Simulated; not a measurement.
# Structure: 1T-NiI₂ bilayer

1T-NiI₂ bilayer; a = 3.916 Å in the plane. This is the relaxed structure, by PBE+U with D3(BJ) dispersion.

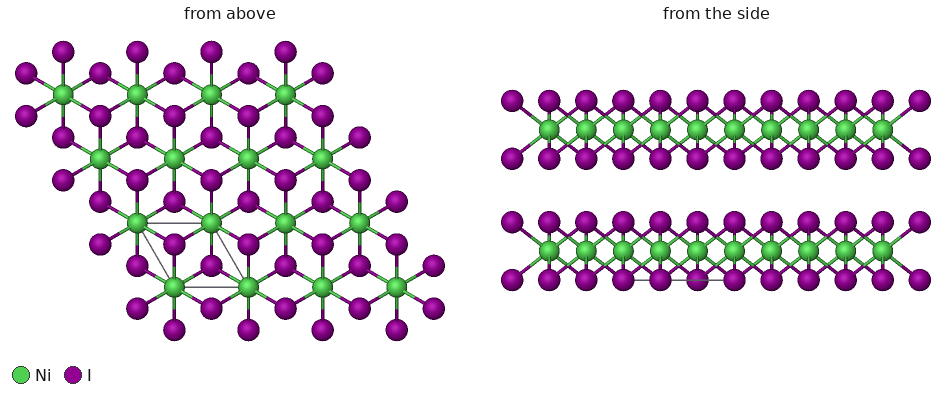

Two layers lie on one another. The gap between them, from the highest nuclei of one to the lowest of the next, measures 3.35 Å, and no bonds cross it. The closest atoms on its two sides are 4.04 Å apart. Around each Ni lie six I, at the corners of an octahedron, 2.73 Å away. Seen from above, the upper and lower neighbours of Ni show at different places, turned by about 60°, which tells the octahedron from a prism.

Cost of the run (cell relaxation, PBE+U-D3(BJ), spin-polarised, NiI2, 6 atoms, k-mesh 12×12×1, cutoff 420 eV): 6.9 min of wall time on 4 threads of Intel Xeon Platinum 8375C at 2.90GHz (Ice Lake), shared host.
